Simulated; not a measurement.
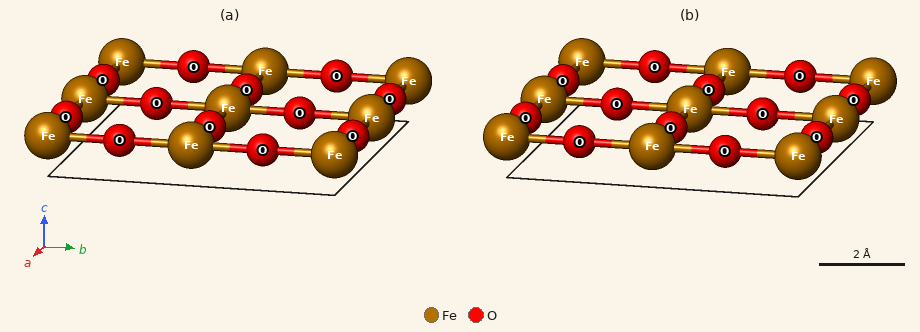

The structure of a free-standing layer of FeO$_{2}$ (a generated structure, set up in P4/mmm) (coarse preliminary run) before (left) and after (right) a relaxation, at one scale.

A ball-and-stick model of the 2 × 2 repeat of the cell, outlined in the plane, without the vacuum, seen slightly off an axis.

Theory: DFT PBE, scalar-relativistic, plane waves, PAW. Settings: plane-wave cutoff 420 eV; k-point mesh 6 × 6 × 1; occupations gaussian; smearing width 0.1 eV; collinear spin; cell and atoms relaxed; force threshold 0.04 eV/Å; at most 70 steps.

Question: Summarise the run.

Answer: The atoms keep their places relative to the cell and the layer's centre (all moves are under 0.005 Å). In the plane the drawn cell goes a 7.017 → 7.133 Å (+1.7 %), b 7.017 → 7.133 Å (+1.7 %). Near-neighbour distances that change, for instance: Fe–O 1.754 → 1.783 Å. After 3 accepted moves (5 points after the start) the energy has fallen by 45.6 meV per cell of the calculation. All forces vanish by symmetry, so only the cell relaxes. The SCF was repeated twice at an unchanged geometry on a basis and grid sized afresh for the cell, which shifted the energy by 7.1 meV per cell of the calculation at most. Cost: 61 s on 1 thread of Arm Neoverse V1 (shared host), peak memory 0.53 GiB.
